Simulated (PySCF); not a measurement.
**C$_{3}$H$_{10}$OSi$_{2}$ (SMILES [SiH3]O[SiH]1CCC1): density, localisation and related maps**

Input

```
{"job": {"kind": "nmr", "xc": "PBE0", "basis": "pcSseg-1"}, "charge": 0, "multiplicity": 1}
Si     2.964824    -0.130735     0.575067
O      1.598659     0.200486    -0.233060
Si     0.044666     0.284842    -0.678966
C     -1.193665     1.166237     0.474479
C     -2.103492    -0.079918     0.469155
C     -1.139128    -1.114330    -0.148300
H      3.533607     1.164327     0.941834
H      2.637815    -0.932974     1.753572
H      3.798578    -0.871607    -0.368230
H      0.103982     0.673237    -2.084243
H     -1.687565     2.066821     0.118514
H     -0.807301     1.380293     1.469673
H     -2.962645     0.076586    -0.181373
H     -2.471746    -0.356857     1.456032
H     -1.597816    -1.734851    -0.914141
H     -0.726369    -1.782612     0.606058
```

Launched as:

```sh
OMP_NUM_THREADS=1 python probes_run.py task.json out
```

Geometry: GFN2-xTB.

Computed with PBE0/pcSseg-1, SCF density, gas phase, non-relativistic (PySCF).

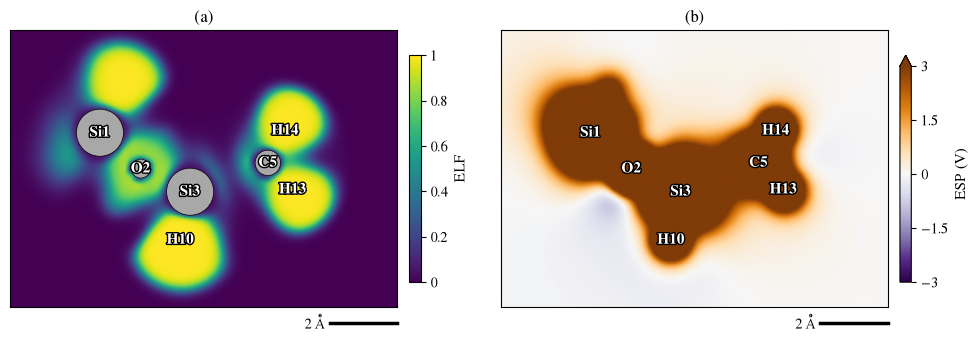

Figure 1. (a) electron localisation function; (b) molecular electrostatic potential on the plane of atoms O2, Si3 and H10. Grey discs cover the atomic cores in the ELF map.

Describe what can be read from this map.

Answer.
- The section cuts through Si, O, C and H sites.
- Si–O (1.62 Å): the ELF peaks at about 0.85 between the atoms (a polar covalent bond).
- C–H (1.09 Å): the ELF climbs to about 1 towards the hydrogen, as it does in any bond to H; a covalent bond by its length.
- Si–H (1.46 Å): the ELF climbs to about 1 towards the hydrogen.
- The ELF also peaks beside O2, away from the bonds: lone-pair regions.
- In this plane, outside the dense part of the molecule, the potential is most negative (−0.8 V) near O2.

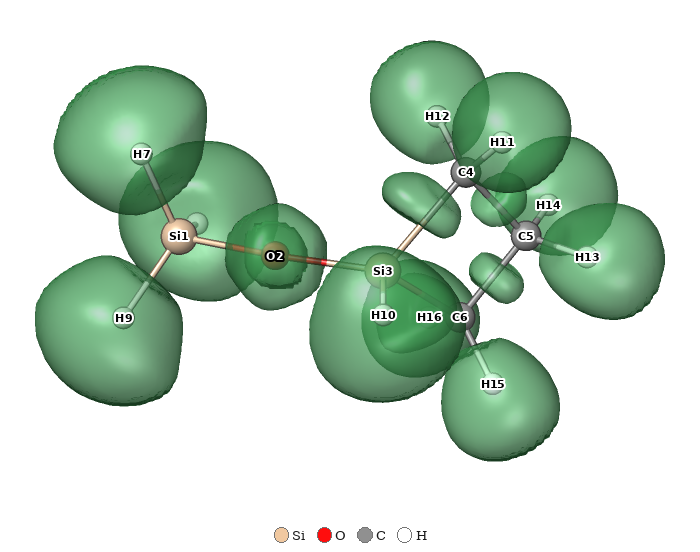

Figure 2. Isosurface of the ELF at 0.8 (green), seen at a tilt. Core shells and regions of very low density are left out.

Identify the bonds, lone pairs and shells in this picture.

Answer. The ELF exceeds this value in two regions between bonded C–C atoms (shared pairs), two regions between bonded C–Si atoms (shared pairs), ten regions around hydrogen nuclei and one region wrapped around O (its lone pairs, merged into a ring or cap). Along the contacts the grid gives the following. C–C (1.54 Å): the ELF peaks at about 0.95 between the atoms: localised, covalent bonding.

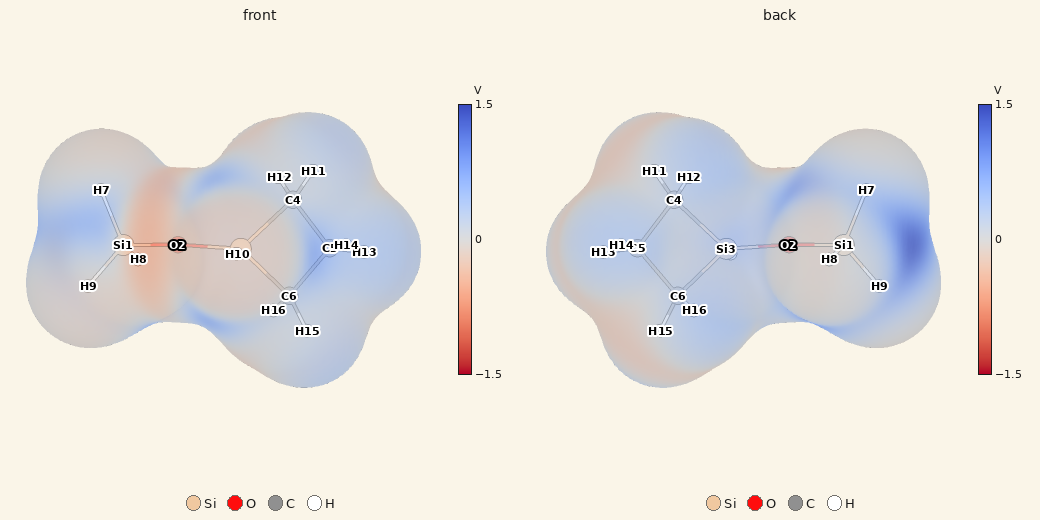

Figure 3. The molecular electrostatic potential painted on the density surface at 0.001 e/bohr³, seen from the front and from behind; red is negative and blue positive.

Which sites attract a positive test charge, and which a negative one?

Answer. A positive charge is drawn to the negative regions and a negative charge to the positive ones. The most negative region (about −0.5 V) lies over O2, the most positive (about +1.2 V) over Si1.

Time and hardware: the PBE0/pcSseg-1 NMR shielding run behind this (16 atoms in its input) needed 46 s of wall time on one thread of Arm Neoverse N1, with a peak memory of 0.75 GiB. The host was shared with other jobs, which can slow a run.
